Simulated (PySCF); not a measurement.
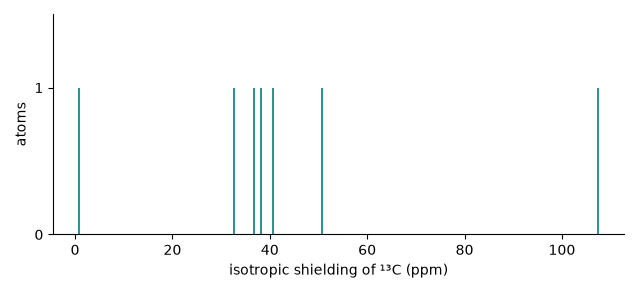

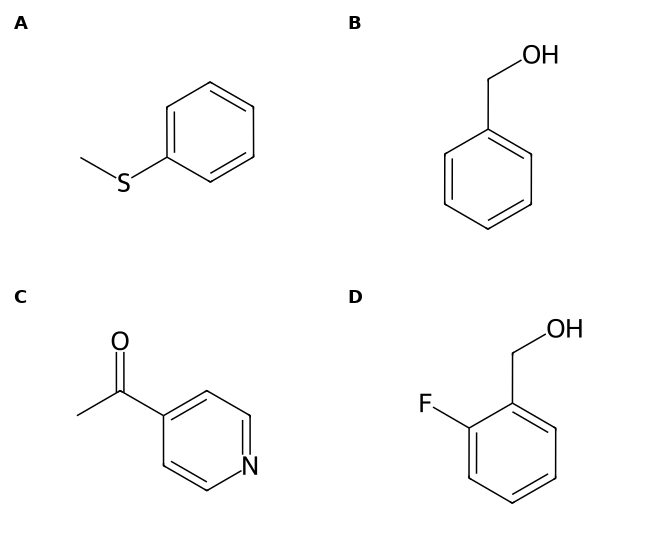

The sticks are computed shieldings of one of the molecules, for one fixed geometry (PBE0-D3(BJ)/def2-TZVP) without averaging over rotations. Low shielding means a high chemical shift. Method: GIAO WP04/pcSseg-2 NMR shielding, non-relativistic, IEF-PCM chloroform (PySCF 2.14.0).

**Which molecule gives this pattern?**

D, `OCc1ccccc1F`. Its 7 C atoms give lines at 0.8, 32.7, 36.7, 38.3, 40.7, 50.7, 107.4 ppm.

Time and hardware: 4 timed runs behind this (WP04/pcSseg-2 NMR shielding; inputs of 16 atoms) needed 2.6 to 3.2 min of wall time each, on 2 threads of Intel Xeon at 2.5 GHz. The hosts were shared with other jobs, which can slow a run.
